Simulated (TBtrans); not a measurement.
# Conductance against thickness: layers of ZnSe(001), Se-terminated, between Ag(100) leads

Runs of layers of ZnSe(001), Se-terminated, between Ag(100) leads, by PBE in SIESTA and TBtrans, DZP basis; each point is a run of its own. To fit on one net, parts of the stack are strained in the plane by up to 2.2 %. Both spins are treated alike. The vertical scale is logarithmic.

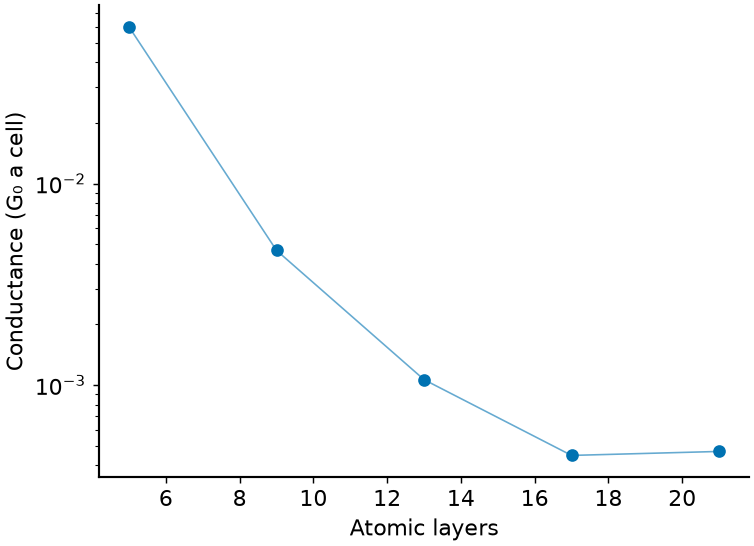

With five layers the conductance is 0.0599 G₀ a cell, with 21 it is 0.000469.

Values given without a source come from calculations.

Wall times in the study that this comes from, which may hold more runs than are used here (TBtrans, transmission, PBE, k-mesh 6×6×2, basis DZP), all on 4 MPI ranks of Arm Neoverse V1, shared host:

| formula | atoms | transverse mesh | wall time |
| --- | --- | --- | --- |
| Zn2Ag26Se3 | 31 | 12×12 | 6.9 min |
| Zn4Ag26Se5 | 35 | 12×12 | 7 min |
| Zn6Ag26Se7 | 39 | 12×12 | 6.7 min |
| Zn8Ag26Se9 | 43 | 12×12 | 6.8 min |
| Zn10Ag26Se11 | 47 | 8×8 | 3.3 min |

Each time is that of one step. Some steps read the files of earlier runs, which need not all be listed here.
